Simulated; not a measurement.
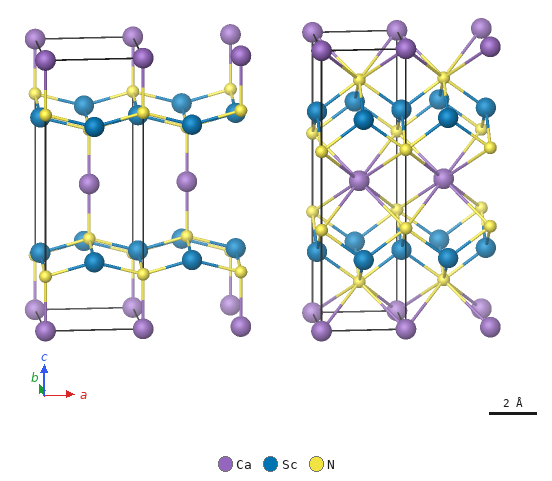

Two geometries of crystalline CaSc₂N₂ (built on the KNi2S2 type) (coarse preliminary run), drawn at one scale. One is the start of a relaxation, the other its converged end. A ball-and-stick model of the conventional cell (2 times the calculation's cell), repeated 2 × 1 × 1 with one cell outlined, seen from a free direction. Lengths and directions refer to the drawn axes.

Method: DFT PBE, scalar-relativistic, plane waves, PAW. Settings: plane-wave cutoff 420 eV; k-point mesh 6 × 6 × 6; occupations gaussian; smearing width 0.1 eV; no spin polarisation; cell and atoms relaxed; force threshold 0.04 eV/Å; at most 70 steps.

Which of the two is the end point?

The left one is the relaxed one. Case: KNi2S2 type (I4/mmm, No. 139). The largest moves relative to the cell, 1.87 Å, are those of N atoms. Sc and Ca stay in place. The volume changes by +29.3 %, with a = b 3.618 → 4.187 Å (+15.7 %), c 12.243 → 11.822 Å (−3.4 %). Near-neighbour distances that change, for instance: Ca–N 4.408 → 2.386 Å, Ca–N 3.079 → 4.604 Å, Sc–Sc 2.558 → 2.961 Å, N–Sc 2.255 → 2.170 Å. New near contacts form, among them: Ca–N (4.41 → 2.39 Å). Among the angles between lasting bonds that change: N–Sc–N 106.7° → 149.5°, Sc–N–Sc 106.7° → 149.5°, Sc–N–Sc 69.1° → 86.0°. The space group stays I4/mmm (No. 139). The energy falls by 694 meV per atom in 15 accepted moves (17 points after the start). Largest force component: 1.1 eV/Å at the start, 0.011 eV/Å at the end. Pressure: 0.28 GPa at the start and 0.03 GPa at the end. The SCF was repeated twice at an unchanged geometry on a basis and grid sized afresh for the cell, which shifted the energy by 30.7 meV per atom at most.

The PBE cell relaxation behind this (5 atoms in its input) needed 2.4 min (wall time) on one thread of Arm Neoverse N1, with a peak memory of 0.4 GiB. Launch command: `dft run input.yaml --threads 1 --pin off --max-ram 2560MiB --backend cpu --events-out ev --progress --plain --runs-dir out`. The host was shared with other jobs. The program was a development build.
